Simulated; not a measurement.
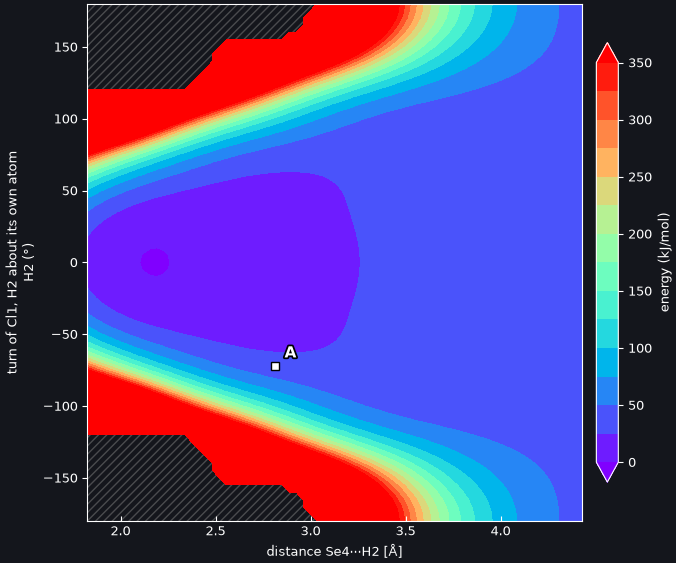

The pair ClH···C₂H₆Se. The turn is about an axis along (−0.90, 0.06, −0.44) in the frame of the relaxed pair, normal to the line between the partners. Coordinates scanned: (1) distance Se4···H2; (2) turn of Cl1, H2 about its own atom H2. Grid: 11 × 10 points. At 14 points there is no value (left out of the scan, as a rule where atoms come close). Points are written as (first, second). All energies are given in kJ/mol relative to the lowest grid point. All numbers below come from RKS PBE0-D4/def2-SVPD.

The picture shows filled contours, one colour for all values above the top of the scale, hatched blanks where no value was computed, the point A. Between grid points the surface is interpolated.

### Which way does the force act at A, and how strong is it?

A, at (2.812 Å, −72°), is not a stationary point. The computed force is 31 kJ/mol for each Å towards larger values of distance Se4···H2 and 1.1 kJ/mol for each degree towards larger values of the second coordinate.

The run behind this (11 atoms in its input) took 40 min (wall time) on one thread of Arm Neoverse N1. The command was `dft run input.yaml --threads 1 --pin off --max-ram 2560MiB --backend cpu --events-out ev --progress --plain --runs-dir out`. The host was shared, and the program was a development build.
